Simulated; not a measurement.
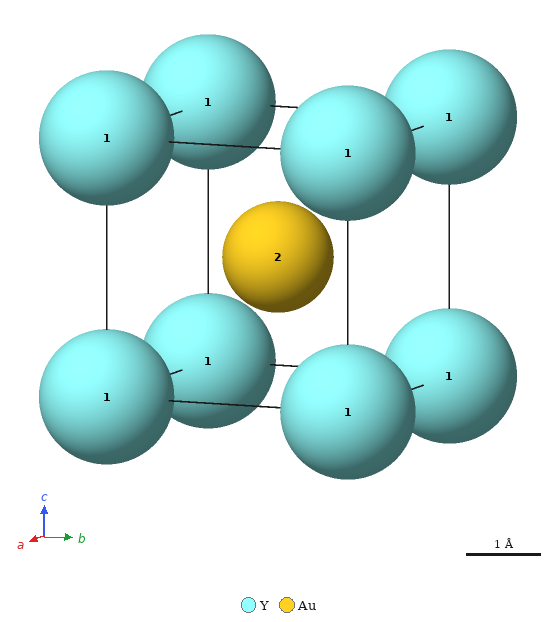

**Figure 1.** The structure (spheres-only view of the cell of the calculation, seen slightly off an axis; atoms are numbered from 1 in the order of the input).

Run report: YAu, single-point calculation

System: YAu (Pm-3m, 2 atoms in the cell).
Method: DFT PBEsol, scalar-relativistic, plane waves, PAW, no spin polarisation.

Figures and captions count atoms from 1; the log counts them from 0 in places.

**Output**
```
Engine: dft, x86_64-unknown-linux-gnu
Pseudopotentials: kind: paw
Pseudopotential: Y, paw, valence charge 11, recommended cutoff 420 eV (normal), Y.paw
Pseudopotential: Au, paw, valence charge 19, recommended cutoff 420 eV (normal), Au.paw
Functional definition: PBEsol
  exchange = pbesol_x
  correlation = pbesol_c
Crystal: 2 atoms, lattice volume = 45.080 Å³
Basis set: ecut = 420 eV, 895 PW (Γ), exchange–correlation on 48×48×48 points (8 copies of the dense FFT grid, shifted against one another)
Bands: 19, of which v1, the nominal top of the filled ones, is band 15 counted from 1 (14 counted from 0)
Symmetry: 48 space group operations
Space group: Pm-3m (ITA 221), of the structure as read, at distance tolerance 3.6e-5 Å
k-points: 56 of 1000
Non-local potential: Y, projectors of the file, l = 0: 3, l = 1: 2, l = 2: 2, l = 3: 1
Non-local potential: Au, projectors of the file, l = 0: 3, l = 1: 2, l = 2: 2, l = 3: 1
PAW form: soft (Blöchl's): semilocal exchange-correlation on the pseudo side does not see the compensation charge
PAW frozen core: Y, regenerated for the run's functional, and the local potential with it (the file was generated under x = pbe(κ = 0.804, μ = 0.2195149727645171), c = pbe(β = 0.06672455060314922))
PAW frozen core: Au, regenerated for the run's functional, and the local potential with it (the file was generated under x = pbe(κ = 0.804, μ = 0.2195149727645171), c = pbe(β = 0.06672455060314922))
PAW one-centre angular grid: Y, 590 points (default); XC on 64 Gauss nodes
PAW one-centre angular grid: Au, 590 points (default); XC on 64 Gauss nodes
Initial density: superposition of atomic densities (neutral atoms: chi_scale 0, normalization atom), corrected by the library's trained network
Initial wavefunctions: pseudopotential atomic-orbital guess
Functional: x = pbesol(κ = 0.804, μ = 0.12345679012345678), c = pbesol(β = 0.046)
SCF iter   1: F=—  HF=-16803.911768 eV  |F-HF|=—  |Δ(HF+E_count)|=         —  Δρ=4.27e-3  dr2=8.48e-3  ethr=1.77e-3  ⟨swp⟩=5.1  Hψ=4337  notcnv=0
preconditioner: auto → Resta (q_TF=auto, 2.549 Å⁻¹)  ε∞=5.2  [insulator: Δε(μ)=0.054 eV  Ē_g=12.033 eV  σ=0.050 eV  W_gap=0.56  n_scr=18 (ndim 8)  ℏωp=24.7 eV  f_vac=0.000  D(μ)=0.37/eV (n_scr^D=0)  ε∞_Penn≈5.2]
SCF iter   2: F=—  HF=-16803.911019 eV  |F-HF|=—  |Δ(HF+E_count)|=   7.49e-4  Δρ=1.69e-3  dr2=1.14e-3  ethr=2.83e-5  ⟨swp⟩=2.0  Hψ=1874  notcnv=0
preconditioner: auto → Kerker (q_TF=auto, 2.549 Å⁻¹)  [metal: Δε(μ)=0.046 eV  Ē_g=12.054 eV  σ=0.050 eV  W_gap=0.48  n_scr=18 (ndim 8)  ℏωp=24.7 eV  f_vac=0.000  D(μ)=0.39/eV (n_scr^D=0)]
SCF iter   3: F=—  HF=-16803.910669 eV  |F-HF|=—  |Δ(HF+E_count)|=   3.50e-4  Δρ=7.86e-4  dr2=2.97e-4  ethr=3.81e-6  ⟨swp⟩=1.6  Hψ=1126  notcnv=0
SCF iter   4: F=—  HF=-16803.910562 eV  |F-HF|=—  |Δ(HF+E_count)|=   1.07e-4  Δρ=1.33e-4  dr2=4.84e-6  ethr=9.91e-7  ⟨swp⟩=2.1  Hψ=1571  notcnv=0
SCF iter   5: F=—  HF=-16803.910537 eV  |F-HF|=—  |Δ(HF+E_count)|=   2.44e-5  Δρ=2.77e-5  dr2=4.14e-7  ethr=1.61e-8  ⟨swp⟩=2.0  Hψ=1461  notcnv=0
SCF iter   6: F=-16803.910537 eV  HF=-16803.910537 eV  |F-HF|=2.81e-9  |Δ(HF+E_count)|=   4.00e-8  Δρ=4.59e-6  dr2=7.70e-9  ethr=3.33e-10  ⟨swp⟩=6.1  Hψ=4395  notcnv=0
SCF 1 converged in 6 iterations: F = -16803.910537 eV  dr2 = 7.70e-9
  greatest PAW one-centre occupation: 1.001 electrons in one spin orbital (limit 2), on the Au atom at site 1 (counted from 0), in its partial waves of l = 0
```

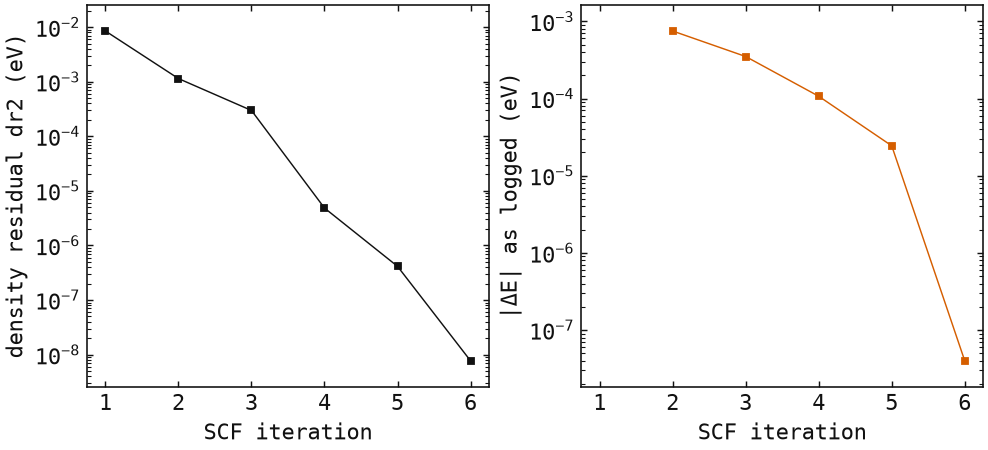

**Figure 2.** Convergence of the self-consistent field: density residual dr2 and size of the energy change against the SCF iteration. The residual falls at every step.

```
SCF converged after 6 iterations
Free energy (F): -16803.910537 eV
Harris-Foulkes:  -16803.910537 eV  (|F-HF|=2.81e-9)
Internal energy: -16803.910033 eV  (E = F + TS)
E sigma→0 (E₀):  -16803.910285 eV
Entropy (-TS):   -0.000504 eV (-0.252 meV/atom)
Fermi energy:    15.022011 eV
--- Per-component energies (eV) ---
  E_band       = -389.108857
  E_kinetic    = 910.242654
  E_local      = -2782.383233  (includes V_loc(G=0)·N_el)
  E_nonlocal   = 125.585063
  E_hartree    = 1124.725082
  E_xc         = -400.034786
  E_vxc        = -475.046487  (∫ρ·V_xc dr)
  E_paw        = -12337.783337  (= ΣΔE_a)
  E_vpaw       = -416.954536  (= ΣTr[D̂ρ^β])
  E_aug_tail   = 0.001363  (compensation charges beyond the density's cutoff)
  E_ewald      = -3444.721091
  E_core_change = 0.458252  (= ΣΔE_core)
  E_smearing   = -0.000504  (= −TS)
  E_closure    = -0.000000  (closes the sum)
  Σ components = -16803.910537   (vs F -16803.910537, Δ=0.00e0)
--- Forces (eV/Å), atoms counted from 1 ---
  atom   1  Y     -0.00000000    -0.00000000     0.00000000
  atom   2  Au     0.00000000    -0.00000000     0.00000000
  max |Σ_I F_I| component: 1.64e-28 eV/Å
--- Stress (GPa, compression-positive) ---
       -0.519888      -0.000000       0.000000
       -0.000000      -0.519888       0.000000
       -0.000000       0.000000      -0.519888
  P = ⅓ Tr σ = -0.5199 GPa (-5.199 kbar)
--- Band table (eV; the first three rows and the last of 56) ---
  k-point 0: bands = ["-91.1490", "-42.5040", "-42.5040", "-42.5040", "-27.8700", "-7.7474", "-7.7474", "-7.7474", "7.4239", "9.3436", "9.3436", "10.5924", "10.5924", "10.5924", "15.9261", "15.9261", "19.5246", "19.5246", "19.5246"]
  k-point 1: bands = ["-91.1490", "-42.5047", "-42.5040", "-42.5040", "-27.8675", "-7.7843", "-7.7452", "-7.7452", "7.5892", "9.3822", "9.4300", "10.5753", "10.5753", "10.6076", "15.8409", "15.9225", "18.7531", "18.7531", "19.4719"]
  k-point 2: bands = ["-91.1489", "-42.5067", "-42.5038", "-42.5038", "-27.8607", "-7.8794", "-7.7394", "-7.7394", "8.0597", "9.4876", "9.6725", "10.5319", "10.5319", "10.6478", "15.6143", "15.6533", "17.7843", "17.7843", "19.2397"]
  k-point 55: bands = ["-91.1487", "-42.5104", "-42.5104", "-42.5104", "-27.7957", "-8.0203", "-8.0203", "-8.0203", "10.0137", "10.0137", "10.0137", "11.3297", "11.3297", "13.2352", "13.2352", "13.2352", "15.0013", "20.5067", "20.5067"]
```

This output came from the following input.

**The input**
```yaml
crystal:
  lattice:
    - [3.5589998453, 0.0, 0.0]
    - [0.0, 3.5589998453, 0.0]
    - [0.0, 0.0, 3.5589998453]
  atoms:
    - { symbol: "Y", position: [0.0, 0.0, 0.0] }
    - { symbol: Au, position: [0.5, 0.5, 0.5] }
basis:
  ecutwfc: 420
  ecutrho_ratio: 4
kpoints:
  mp_grid: { grid: [10, 10, 10] }
hamiltonian:
  xc: pbesol
scf:
  occupations: { method: gaussian, width: 0.05 }
output:
  forces: true
  stress: true
  eigenvalues: true
```

Run as:
```bash
dft run input.yaml --threads 4 --pin off --max-ram 9216MiB --backend cpu --events-out ev --progress --plain --runs-dir out
```

**Summary**

| quantity | value |
| --- | --- |
| outcome | converged |
| space group (tolerance 0.01 Å) | Pm-3m (221) |
| electrons treated | 30 |
| free energy | −16803.9105 eV |
| Fermi energy | 15.022 eV |
| gap on the k-point mesh | none (metallic) |
| pressure | −0.52 GPa |
| largest force (length of the vector) | under 0.001 eV/Å |
| hardware | 4 threads of Intel Xeon @ 2.50GHz (Skylake/Cascade Lake), 189 GiB of memory available, shared host |
| wall time | 1.4 s (CPU time 3.8 s) |
| peak memory | 0.39 GiB |

**Remarks**

Spin–orbit coupling is left out, which matters for Au.
